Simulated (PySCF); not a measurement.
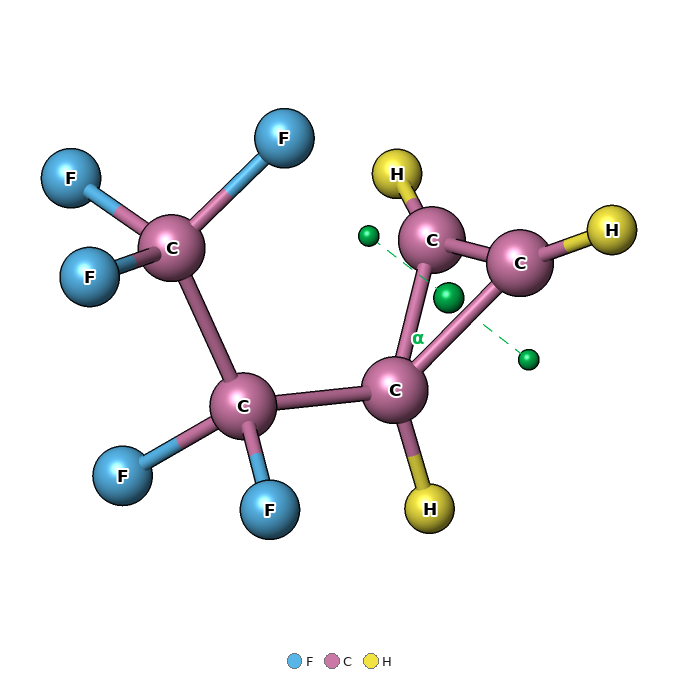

The small points mark where nucleus-independent chemical shifts (NICS) were computed: at the centre of each lettered ring and 1 Å above and below it. Geometry: an image of a reaction path computed with GFN2-xTB, not a minimum. Method: GIAO PBE0/pcSseg-1 NMR shielding, non-relativistic, gas phase (PySCF 2.14.0).

Give NICS(0), NICS(1) and the out-of-plane component NICS(1)zz for each ring (means of the two sides).

| ring | members | NICS(0) | NICS(1) | NICS(1)zz |
| --- | --- | --- | --- | --- |
| α | C3 | −30.9 | −7.7 | −20.3 |

Values in ppm.

Timing: the PBE0/pcSseg-1 NMR shielding run behind this (13 atoms in its input) took 23 s on one thread of Arm Neoverse V1, with a peak memory of 0.88 GiB. The host was shared with other jobs.
